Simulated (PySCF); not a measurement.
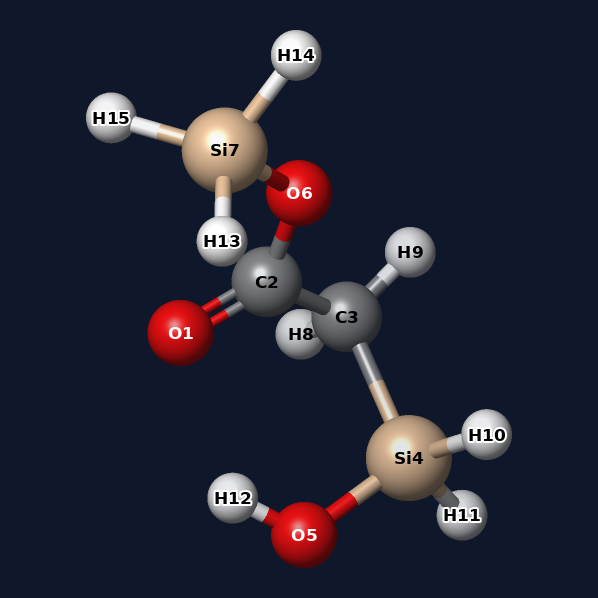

The geometry was computed by an optimisation with GFN2-xTB. No frequency run is at hand to confirm it as a minimum. Properties computed with B3LYP/pcJ-1 indirect spin-spin coupling, non-relativistic, gas phase (PySCF 2.14.0). Isotopes: 13C, 1H, 17O, 29Si.

Give the spin–spin coupling constants of these pairs, with the number of bonds between them: Si4/O5, Si7/H14, Si7/H13, C2/Si4, C3/Si7.

```json
{"pair": "Si4, O5", "bonds apart": "1", "J (Hz)": "−26.5"}
{"pair": "Si7, H14", "bonds apart": "1", "J (Hz)": "−235.7"}
{"pair": "Si7, H13", "bonds apart": "1", "J (Hz)": "−242.2"}
{"pair": "C2, Si4", "bonds apart": "2", "J (Hz)": "4.1"}
{"pair": "C3, Si7", "bonds apart": "3", "J (Hz)": "−1.9"}
```

The geometry is semi-empirical. Around Si such bond lengths and angles can be off by a tenth of an ångström or more and by several degrees, and values that hang on the shape move with them.

The B3LYP/pcJ-1 indirect spin-spin coupling run behind this (15 atoms in its input) took 3.7 min on one thread of Arm Neoverse V1, with a peak memory of 1.1 GiB. The host was shared with other jobs.
